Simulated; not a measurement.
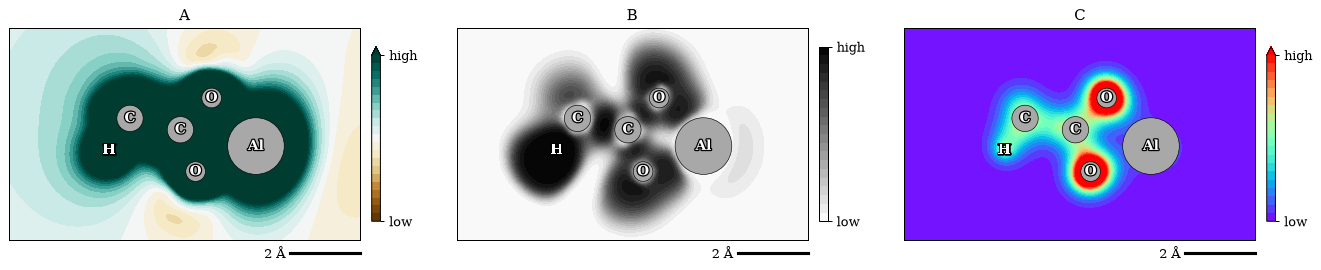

C₂H₃AlCl₂O₂: 3 fields on the plane of atoms C2, C6 and O5, with unlabelled colour scales. Grey discs cover the atomic cores.

The product side of a reaction path; geometry: PBE0-D4/def2-TZVP.

Computed with RKS PBE0-D4/def2-TZVPP.

Q: The panels show electron density, electron localisation function and electrostatic potential in some order. Assign them.

A: Panel A: electrostatic potential (strongly positive close to the atoms, with negative regions outside electron-rich atoms). Panel B: electron localisation function. Panel C: electron density. From the grid: C–O (1.27 Å): ρ is about 2.9 e/Å³ halfway; the ELF peaks at about 0.85 between the atoms (a polar covalent bond). C–C (1.48 Å): ρ at the midpoint is about 1.9 e/Å³; the ELF peaks at about 0.95 between the atoms, as expected for a shared electron pair.

Run time: the PBE0-D4/def2-TZVPP run behind this (10 atoms in its input) needed 3.5 s (wall time) on 8 threads of Arm Neoverse V1. The command was `dft run in.yaml --threads 8 --pin off --events-out ev --progress --plain --max-ram 19148MiB`. The host was shared, and the program was a development build.
